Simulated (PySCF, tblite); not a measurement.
# C₄H₉N: a rotation path, then NMR shifts and spin-spin couplings on frames, part 3 of 3

tblite 0.8.0 and PySCF 2.14.0. Atoms count from 0.

## 10. Indirect couplings: image 6, B3LYP/pcJ-1

Job settings and geometry (Å):

```
{"job": {"kind": "j", "xc": "B3LYP", "basis": "pcJ-1"}, "charge": 0, "multiplicity": 1}
C      1.790400    -0.325800    -0.444000
C      0.620400    -0.127700     0.514200
C     -0.665900     0.269000    -0.183900
C     -1.923100     0.042100     0.599600
N     -0.776500     0.774900    -1.328300
H      2.695100    -0.588400     0.098700
H      1.565800    -1.126500    -1.146800
H      1.992800     0.583800    -1.007200
H      0.858900     0.658000     1.238700
H      0.446400    -1.045200     1.081200
H     -1.992100    -0.996600     0.916900
H     -1.928400     0.669300     1.489600
H     -2.779700     0.292100    -0.019100
H      0.095400     0.920500    -1.831700
```

Method: B3LYP/pcJ-1 indirect spin-spin coupling, non-relativistic, gas phase.

Output:

```text
coarse grid: 10992 points
cycle   1  E = -212.4917113207  dE =  3.594e-01  |g| = 5.482e-01  |ddm| = 2.829e+00
cycle   2  E = -212.4190917810  dE =  7.262e-02  |g| = 8.020e-01  |ddm| = 1.451e+00
cycle   3  E = -212.5589933448  dE = -1.399e-01  |g| = 1.604e-01  |ddm| = 9.364e-01
cycle   4  E = -212.5644813827  dE = -5.488e-03  |g| = 4.554e-02  |ddm| = 1.502e-01
cycle   5  E = -212.5649547368  dE = -4.734e-04  |g| = 4.528e-03  |ddm| = 4.722e-02
cycle   6  E = -212.5649585509  dE = -3.814e-06  |g| = 1.486e-03  |ddm| = 6.105e-03
final grid: 104176 points
cycle   7  E = -212.6048704225  dE = -9.072e-05  |g| = 6.538e-03  |ddm| = 2.221e-02
cycle   8  E = -212.6048663502  dE =  4.072e-06  |g| = 7.657e-03  |ddm| = 1.138e-02
cycle   9  E = -212.6048808361  dE = -1.449e-05  |g| = 3.120e-04  |ddm| = 6.134e-03
cycle  10  E = -212.6048808312  dE =  4.867e-09  |g| = 3.341e-04  |ddm| = 4.301e-04
cycle  11  E = -212.6048808557  dE = -2.448e-08  |g| = 7.416e-05  |ddm| = 2.726e-04
cycle  12  E = -212.6048808567  dE = -1.063e-09  |g| = 2.251e-05  |ddm| = 8.308e-05
cycle  13  E = -212.6048808569  dE = -1.083e-10  |g| = 2.791e-06  |ddm| = 2.132e-05
converged SCF energy = -212.6048808569

Indirect spin-spin couplings (Hz)
  i      j    bonds     total        FC       PSO       DSO        SD
  0 C    1 C    1     35.690    35.793    -0.280     0.178         -
  0 C    2 C    2     -1.179    -1.035    -0.165     0.021         -
  0 C    3 C    3      1.419     1.428     0.058    -0.068         -
  0 C    4 N    3      0.849     0.704     0.120     0.005     0.020
  0 C    5 H    1    133.727   131.910     1.226     0.591         -
  0 C    6 H    1    133.321   131.521     1.163     0.636         -
  0 C    7 H    1    131.057   129.174     1.230     0.653         -
  0 C    8 H    2     -4.165    -4.170     0.213    -0.208         -
  0 C    9 H    2     -2.702    -2.702     0.204    -0.204         -
  0 C   12 H    4      1.874     1.901     0.284    -0.312         -
  0 C   13 H    4     -0.580    -0.668    -0.286     0.374         -
  1 C    2 C    1     35.564    36.854    -1.551     0.261         -
  1 C    3 C    2     11.565    11.843    -0.277    -0.001         -
  1 C    4 N    2      3.257     2.764     0.526     0.028    -0.061
  1 C    5 H    2     -2.293    -2.313     0.217    -0.197         -
  1 C    6 H    2     -4.029    -4.067     0.196    -0.158         -
  1 C    7 H    2     -4.302    -4.430     0.296    -0.168         -
  1 C    8 H    1    130.643   128.740     1.038     0.865         -
  1 C    9 H    1    135.132   133.316     0.946     0.870         -
  1 C   10 H    3      1.438     1.444    -0.037     0.032         -
  1 C   11 H    3      0.583     0.598    -0.010    -0.004         -
  1 C   12 H    3      6.902     6.949     0.391    -0.438         -
  1 C   13 H    3      9.207     9.410    -0.213     0.009         -
  2 C    3 C    1     49.754    51.103    -1.577     0.228         -
  2 C    4 N    1     -6.830   -13.005     8.139    -0.066    -1.897
  2 C    5 H    3     10.768    10.830     0.314    -0.376         -
  2 C    6 H    3      2.155     2.195    -0.114     0.073         -
  2 C    7 H    3      2.029     2.287    -0.287     0.028         -
  2 C    8 H    2     -5.967    -6.027     0.002     0.058         -
  2 C    9 H    2     -4.806    -4.624    -0.212     0.030         -
  2 C   10 H    2     -5.846    -5.737    -0.062    -0.047         -
  2 C   11 H    2     -6.711    -6.671     0.002    -0.043         -
  2 C   12 H    2     -5.959    -5.574    -0.293    -0.092         -
  2 C   13 H    2     -6.839    -3.637    -2.567    -0.634         -
  3 C    4 N    2    -14.684   -14.992     0.311     0.019    -0.023
  3 C    6 H    4     -0.275    -0.259     0.177    -0.193         -
  3 C    7 H    4     -0.216    -0.193     0.265    -0.288         -
  3 C    8 H    3      0.052     0.081     0.065    -0.094         -
  3 C    9 H    3      2.122     2.110    -0.079     0.091         -
  3 C   10 H    1    129.585   127.635     1.288     0.662         -
  3 C   11 H    1    128.443   126.469     1.315     0.659         -
  3 C   12 H    1    139.100   137.535     0.907     0.657         -
  3 C   13 H    3     18.661    18.807     0.534    -0.679         -
  4 N    5 H    4     -0.305    -0.378    -0.108     0.161     0.020
  4 N    8 H    3     -1.727    -1.704    -0.120     0.153    -0.057
  4 N    9 H    3     -1.110    -1.246    -0.088     0.217     0.006
  4 N   10 H    3     -3.460    -3.692     0.019     0.188     0.025
  4 N   11 H    3     -2.788    -3.002     0.038     0.169     0.007
  4 N   12 H    3     -3.267    -3.561     0.312    -0.040     0.023
  4 N   13 H    1    -52.385   -50.790    -1.239    -0.267    -0.089
  5 H    6 H    2    -13.855   -13.928     2.806    -2.732         -
  5 H    7 H    2    -14.456   -14.558     2.743    -2.641         -
  5 H    8 H    3      3.974     4.087     0.406    -0.519         -
  5 H    9 H    3      3.471     3.590     0.407    -0.526         -
  5 H   12 H    5      0.381     0.447     1.244    -1.310         -
  5 H   13 H    5     -0.324    -0.288     0.993    -1.030         -
  6 H    7 H    2    -12.606   -12.721     2.688    -2.573         -
  6 H    8 H    3     14.791    14.883     2.771    -2.863         -
  6 H    9 H    3      4.047     4.157     0.354    -0.464         -
  6 H   10 H    5      0.231     0.283     0.190    -0.242         -
  7 H    8 H    3      4.124     4.217     0.421    -0.514         -
  7 H    9 H    3     15.642    15.725     2.760    -2.843         -
  7 H   12 H    5     -0.179    -0.091     1.008    -1.096         -
  7 H   13 H    5     -0.527    -0.747    -3.140     3.361         -
  8 H    9 H    2    -17.874   -18.060     2.288    -2.103         -
  8 H   10 H    4     -0.888    -0.802     0.836    -0.921         -
  8 H   11 H    4     -0.775    -0.759    -0.790     0.774         -
  8 H   12 H    4     -0.536    -0.451     1.504    -1.588         -
  8 H   13 H    4     -2.783    -2.612     0.691    -0.862         -
  9 H   11 H    4     -0.838    -0.777     0.070    -0.130         -
  9 H   12 H    4      0.602     0.667     1.485    -1.549         -
  9 H   13 H    4     -1.366    -1.175     1.617    -1.807         -
 10 H   11 H    2    -18.109   -18.263     2.771    -2.617         -
 10 H   12 H    2    -12.534   -12.614     2.827    -2.746         -
 10 H   13 H    4     -0.962    -0.738     1.958    -2.183         -
 11 H   12 H    2    -14.221   -14.308     2.804    -2.717         -
 11 H   13 H    4     -2.065    -1.843     1.925    -2.147         -
 12 H   13 H    4      0.203     0.424     2.094    -2.314         -
```

Run time: 12 s. Hardware: 1 thread of AMD EPYC 9R45, shared host; peak memory 0.94 GiB.

This run: J(C1,H8) 132.9 Hz, J(C0,H5) 132.7 Hz, J(C3,H10) 132.4 Hz (means over like pairs).

## 11. NMR shieldings: image 8, PBE0/pcSseg-1

Job settings and geometry (Å):

```
{"job": {"kind": "nmr", "xc": "PBE0", "basis": "pcSseg-1", "pop": false}, "charge": 0, "multiplicity": 1}
C      1.833700    -0.180500    -0.405200
C      0.579700    -0.290500     0.453800
C     -0.691900     0.169200    -0.228400
C     -1.903800     0.177200     0.654100
N     -0.828000     0.536100    -1.422100
H      2.700400    -0.526600     0.153200
H      1.744800    -0.791000    -1.302400
H      2.008800     0.852900    -0.700100
H      0.704600     0.296300     1.367800
H      0.433300    -1.331000     0.758900
H     -1.996900    -0.766400     1.187600
H     -1.813300     0.974100     1.390900
H     -2.791700     0.351200     0.054300
H      0.019400     0.528400    -1.984500
```

With the program's defaults for keys left out, this is: GIAO PBE0/pcSseg-1 NMR shielding, non-relativistic, gas phase.

Output:

```text
coarse grid: 10992 points
cycle   1  E = -212.2135457526  dE =  4.199e-01  |g| = 4.786e-01  |ddm| = 3.152e+00
cycle   2  E = -212.1698192070  dE =  4.373e-02  |g| = 6.692e-01  |ddm| = 1.206e+00
cycle   3  E = -212.2673249233  dE = -9.751e-02  |g| = 1.277e-01  |ddm| = 7.606e-01
cycle   4  E = -212.2710361320  dE = -3.711e-03  |g| = 2.788e-02  |ddm| = 1.186e-01
cycle   5  E = -212.2712154162  dE = -1.793e-04  |g| = 3.432e-03  |ddm| = 3.345e-02
cycle   6  E = -212.2712177531  dE = -2.337e-06  |g| = 1.067e-03  |ddm| = 4.378e-03
final grid: 104176 points
cycle   7  E = -212.2994658264  dE = -3.360e-05  |g| = 7.831e-03  |ddm| = 2.708e-02
cycle   8  E = -212.2994635260  dE =  2.300e-06  |g| = 8.473e-03  |ddm| = 1.412e-02
cycle   9  E = -212.2994814992  dE = -1.797e-05  |g| = 3.173e-04  |ddm| = 7.299e-03
cycle  10  E = -212.2994815079  dE = -8.651e-09  |g| = 2.705e-04  |ddm| = 4.531e-04
cycle  11  E = -212.2994815233  dE = -1.546e-08  |g| = 6.051e-05  |ddm| = 2.558e-04
cycle  12  E = -212.2994815241  dE = -7.487e-10  |g| = 1.930e-05  |ddm| = 6.287e-05
converged SCF energy = -212.2994815241

GIAO shielding tensors (ppm)
atom      isotropic    diamagn.    paramagn.     s11        s22        s33       span
  0 C      177.338     247.908     -70.570    172.059    175.209    184.746     12.687
  1 C      152.848     252.098     -99.250    138.581    143.423    176.539     37.959
  2 C        5.779     253.947    -248.168   -104.885     -8.452    130.673    235.558
  3 C      156.599     248.973     -92.374    134.565    144.871    190.362     55.797
  4 N      -65.523     324.990    -390.513   -376.700    -67.886    248.018    624.717
  5 H       30.565      28.967       1.598     26.049     28.270     37.376     11.327
  6 H       30.745      31.078      -0.332     26.906     28.419     36.910     10.004
  7 H       30.896      30.973      -0.077     27.118     28.365     37.205     10.088
  8 H       29.600      32.433      -2.833     24.804     30.209     33.788      8.984
  9 H       29.674      32.162      -2.488     25.021     29.880     34.121      9.100
 10 H       29.783      29.882      -0.099     26.278     29.491     33.580      7.302
 11 H       29.653      29.480       0.173     26.610     28.440     33.908      7.298
 12 H       29.427      28.991       0.436     25.733     27.739     34.810      9.077
 13 H       21.179      35.476     -14.297     12.642     23.210     27.687     15.045
```

Wall time 4.4 s (1 thread of AMD EPYC 9R45, shared host); peak memory 0.63 GiB.

Key values: δ C2 181.1, C1 34.1, C3 30.3, C0 9.6, H13 10.54, H12 2.29 ppm.

## 12. Indirect couplings: image 8, B3LYP/pcJ-1

The job, as its differences from that of step 11:

```diff
@@ -1,2 +1,2 @@
-{"job": {"kind": "nmr", "xc": "PBE0", "basis": "pcSseg-1", "pop": false}, "charge": 0, "multiplicity": 1}
+{"job": {"kind": "j", "xc": "B3LYP", "basis": "pcJ-1"}, "charge": 0, "multiplicity": 1}
 C      1.833700    -0.180500    -0.405200
```

Method: B3LYP/pcJ-1 indirect spin-spin coupling, non-relativistic, gas phase.

Output:

```text
coarse grid: 10992 points
cycle   1  E = -212.4924182579  dE =  3.601e-01  |g| = 5.481e-01  |ddm| = 2.833e+00
cycle   2  E = -212.4198609621  dE =  7.256e-02  |g| = 8.017e-01  |ddm| = 1.457e+00
cycle   3  E = -212.5597691535  dE = -1.399e-01  |g| = 1.604e-01  |ddm| = 9.412e-01
cycle   4  E = -212.5652589226  dE = -5.490e-03  |g| = 4.530e-02  |ddm| = 1.509e-01
cycle   5  E = -212.5657273478  dE = -4.684e-04  |g| = 4.454e-03  |ddm| = 4.770e-02
cycle   6  E = -212.5657310231  dE = -3.675e-06  |g| = 1.472e-03  |ddm| = 6.007e-03
final grid: 104176 points
cycle   7  E = -212.6058419979  dE = -9.282e-05  |g| = 6.580e-03  |ddm| = 2.376e-02
cycle   8  E = -212.6058379860  dE =  4.012e-06  |g| = 7.693e-03  |ddm| = 1.125e-02
cycle   9  E = -212.6058525274  dE = -1.454e-05  |g| = 3.736e-04  |ddm| = 6.142e-03
cycle  10  E = -212.6058525072  dE =  2.015e-08  |g| = 4.760e-04  |ddm| = 5.901e-04
cycle  11  E = -212.6058525567  dE = -4.952e-08  |g| = 7.095e-05  |ddm| = 3.917e-04
cycle  12  E = -212.6058525577  dE = -1.005e-09  |g| = 2.060e-05  |ddm| = 7.863e-05
cycle  13  E = -212.6058525578  dE = -9.078e-11  |g| = 3.083e-06  |ddm| = 2.103e-05
converged SCF energy = -212.6058525578

Indirect spin-spin couplings (Hz)
  i      j    bonds     total        FC       PSO       DSO        SD
  0 C    1 C    1     35.770    35.873    -0.281     0.178         -
  0 C    2 C    2     -1.085    -0.927    -0.176     0.018         -
  0 C    3 C    3      1.717     1.734     0.053    -0.070         -
  0 C    4 N    3      0.855     0.752     0.084     0.005     0.014
  0 C    5 H    1    133.380   131.545     1.242     0.593         -
  0 C    6 H    1    131.888   130.029     1.217     0.643         -
  0 C    7 H    1    132.339   130.500     1.200     0.640         -
  0 C    8 H    2     -3.040    -3.038     0.203    -0.205         -
  0 C    9 H    2     -3.439    -3.440     0.204    -0.203         -
  0 C   10 H    4      0.404     0.426     0.217    -0.239         -
  0 C   12 H    4      2.042     2.072     0.290    -0.320         -
  0 C   13 H    4     -0.401    -0.490    -0.305     0.394         -
  1 C    2 C    1     35.653    37.038    -1.646     0.261         -
  1 C    3 C    2     11.649    11.911    -0.264     0.001         -
  1 C    4 N    2      3.290     2.776     0.551     0.028    -0.066
  1 C    5 H    2     -2.450    -2.467     0.203    -0.186         -
  1 C    6 H    2     -4.241    -4.336     0.263    -0.168         -
  1 C    7 H    2     -4.206    -4.283     0.242    -0.166         -
  1 C    8 H    1    132.781   130.918     0.989     0.874         -
  1 C    9 H    1    132.005   130.123     1.009     0.873         -
  1 C   10 H    3      1.531     1.519    -0.059     0.072         -
  1 C   11 H    3      0.640     0.655     0.016    -0.031         -
  1 C   12 H    3      6.808     6.847     0.397    -0.436         -
  1 C   13 H    3      9.205     9.427    -0.223     0.001         -
  2 C    3 C    1     49.800    51.112    -1.541     0.228         -
  2 C    4 N    1     -6.891   -13.060     8.120    -0.066    -1.884
  2 C    5 H    3     10.814    10.883     0.304    -0.374         -
  2 C    6 H    3      1.924     2.107    -0.213     0.030         -
  2 C    7 H    3      2.060     2.190    -0.174     0.044         -
  2 C    8 H    2     -5.391    -5.299    -0.138     0.046         -
  2 C    9 H    2     -5.750    -5.729    -0.077     0.057         -
  2 C   10 H    2     -5.545    -5.409    -0.084    -0.052         -
  2 C   11 H    2     -6.923    -6.906     0.015    -0.033         -
  2 C   12 H    2     -5.845    -5.484    -0.264    -0.098         -
  2 C   13 H    2     -6.744    -3.550    -2.559    -0.634         -
  3 C    4 N    2    -14.435   -14.741     0.308     0.020    -0.023
  3 C    6 H    4     -0.261    -0.240     0.243    -0.265         -
  3 C    7 H    4     -0.269    -0.253     0.224    -0.239         -
  3 C    8 H    3      1.155     1.158    -0.048     0.046         -
  3 C    9 H    3      0.726     0.738    -0.001    -0.011         -
  3 C   10 H    1    129.067   127.109     1.295     0.662         -
  3 C   11 H    1    128.670   126.693     1.316     0.662         -
  3 C   12 H    1    139.168   137.588     0.924     0.656         -
  3 C   13 H    3     18.524    18.670     0.531    -0.677         -
  4 N    5 H    4     -0.249    -0.314    -0.117     0.162     0.020
  4 N    8 H    3     -1.451    -1.533    -0.101     0.197    -0.014
  4 N    9 H    3     -1.554    -1.584    -0.115     0.180    -0.035
  4 N   10 H    3     -4.057    -4.312     0.024     0.198     0.033
  4 N   11 H    3     -2.205    -2.398     0.036     0.157     0.000
  4 N   12 H    3     -3.105    -3.392     0.298    -0.033     0.022
  4 N   13 H    1    -52.668   -51.066    -1.240    -0.265    -0.096
  5 H    6 H    2    -14.396   -14.485     2.770    -2.681         -
  5 H    7 H    2    -14.240   -14.322     2.787    -2.705         -
  5 H    8 H    3      3.868     3.982     0.355    -0.470         -
  5 H    9 H    3      3.769     3.883     0.376    -0.490         -
  5 H   12 H    5      0.364     0.429     1.238    -1.303         -
  5 H   13 H    5     -0.370    -0.332     1.044    -1.083         -
  6 H    7 H    2    -12.236   -12.354     2.724    -2.606         -
  6 H    8 H    3     15.069    15.156     2.765    -2.851         -
  6 H    9 H    3      4.026     4.126     0.372    -0.472         -
  6 H   12 H    5     -0.186    -0.103     0.923    -1.005         -
  6 H   13 H    5     -0.354    -0.485    -2.431     2.562         -
  7 H    8 H    3      3.768     3.875     0.394    -0.500         -
  7 H    9 H    3     14.866    14.955     2.769    -2.857         -
  7 H   11 H    5      0.206     0.272     0.423    -0.489         -
  7 H   13 H    5     -0.185    -0.268    -2.008     2.091         -
  8 H    9 H    2    -18.765   -18.959     2.278    -2.085         -
  8 H   10 H    4     -0.915    -0.860    -0.003    -0.052         -
  8 H   11 H    4     -0.316    -0.334    -1.165     1.183         -
  8 H   12 H    4      0.572     0.642     1.575    -1.645         -
  8 H   13 H    4     -2.064    -1.878     1.352    -1.538         -
  9 H   11 H    4     -0.972    -0.885     0.825    -0.912         -
  9 H   12 H    4     -0.306    -0.227     1.341    -1.419         -
  9 H   13 H    4     -2.371    -2.189     1.128    -1.309         -
 10 H   11 H    2    -17.910   -18.064     2.758    -2.604         -
 10 H   12 H    2    -12.136   -12.214     2.854    -2.776         -
 10 H   13 H    4     -0.368    -0.142     1.968    -2.194         -
 11 H   12 H    2    -14.805   -14.899     2.786    -2.691         -
 11 H   13 H    4     -2.493    -2.271     1.903    -2.125         -
```

It took 12 s on 1 thread of AMD EPYC 9R45, shared host; peak memory 0.93 GiB.

Key values: J(C0,H5) 132.5 Hz, J(C1,H8) 132.4 Hz, J(C3,H10) 132.3 Hz (means over like pairs).

## 13. Run by run: NMR shifts

Shifts (ppm) of some atoms, chosen among heavy atoms and hydrogens apart, with basis size and wall time:

| frame | C2 | C1 | C3 | C0 | H13 | H6 | N4 | functions | time |
| --- | --- | --- | --- | --- | --- | --- | --- | --- | --- |
| image 0 | 184.4 | 40.0 | 27.4 | 16.1 | 10.05 | 1.28 | 344.3 | 130 | 6.7 s |
| image 2 | 185.1 | 34.8 | 31.1 | 15.7 | 10.10 | 1.10 | 339.0 | 130 | 4.4 s |
| image 4 | 183.3 | 32.2 | 32.7 | 12.6 | 10.35 | 0.79 | 333.3 | 130 | 4.4 s |
| image 6 | 181.5 | 32.9 | 31.5 | 10.2 | 10.55 | 0.70 | 333.2 | 130 | 4.3 s |
| image 8 | 181.1 | 34.1 | 30.3 | 9.6 | 10.54 | 0.97 | 333.3 | 130 | 4.4 s |

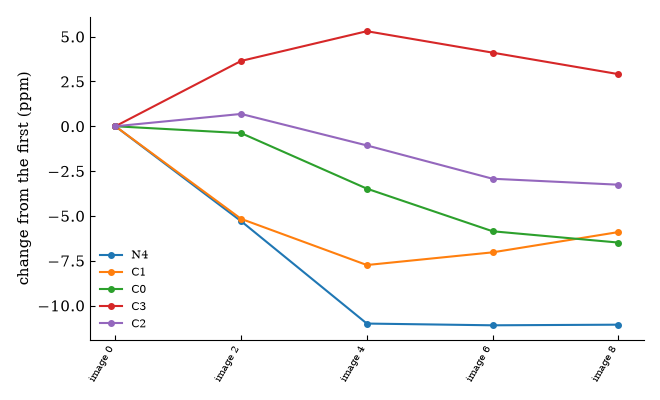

How five of the tabulated atoms move from run to run.

## 14. Side by side: spin-spin couplings

Couplings (Hz), each a mean over the pairs like the one named, with basis size and wall time:

| frame | C1–H8 | C0–H5 | C3–H10 | N4–H13 | C2–C3 | C1–C2 | C0–C1 | functions | time |
| --- | --- | --- | --- | --- | --- | --- | --- | --- | --- |
| image 0 | 134.0 | 133.8 | 132.5 | -51.6 | 49.4 | 36.1 | 31.7 | 225 | 12 s |
| image 2 | 134.2 | 133.8 | 132.6 | -51.5 | 49.3 | 35.9 | 32.6 | 225 | 12 s |
| image 4 | 133.5 | 133.3 | 132.5 | -51.8 | 49.5 | 35.7 | 34.4 | 225 | 12 s |
| image 6 | 132.9 | 132.7 | 132.4 | -52.4 | 49.8 | 35.6 | 35.7 | 225 | 12 s |
| image 8 | 132.4 | 132.5 | 132.3 | -52.7 | 49.8 | 35.7 | 35.8 | 225 | 12 s |

## 15. Outcome

The summary covers parts 1 to 3.

```
                                            quantity                                                      value
                                             barrier                         0.030 eV (0.7 kcal/mol) at image 4
                               end to end (GFN2-xTB)                                                   0.000 eV
     13C shifts against TMS (PBE0/pcSseg-1, image 0)                                184.4, 40.0, 27.4, 16.1 ppm
      1H shifts against TMS (PBE0/pcSseg-1, image 0)  10.05, 2.24, 2.21, 2.04, 1.94, 1.80, 1.28, 1.23, 0.98 ppm
     15N shifts against NH3 (PBE0/pcSseg-1, image 0)                                                  344.3 ppm
               surface potential, least and greatest                                         -2.02 V and 1.12 V
largest coupling of the table (B3LYP/pcJ-1, image 0)                                   1J(C,H) C3–H12, 139.9 Hz
                            range of the shift of N4                                         333.2 to 344.3 ppm
             range of J(C1,H8), mean over like pairs                                          132.4 to 134.2 Hz
```

Along the band the dihedral turns by 100°, and the top (dihedral 136°) lies 0.7 kcal/mol above the start (GFN2-xTB, rough), so at room temperature this motion is fast. The top was not checked by a frequency run. Shifts at one fixed geometry are not the observed spectrum, which averages over the motion. In the first frame run (image 0): The largest span, 557 ppm, is at N4, where the paramagnetic term is -399 ppm. In the run at B3LYP/pcJ-1, the largest coupling of the table is C3–H12, 139.9 Hz, of which the Fermi-contact term gives 138.3 Hz. Across the 5 runs the shift of N4 moves most, between 333.2 (image 6) and 344.3 ppm (image 0). The coupling C1–H8, as a mean over pairs of its kind, runs from 132.4 Hz (image 8) to 134.2 Hz (image 2).
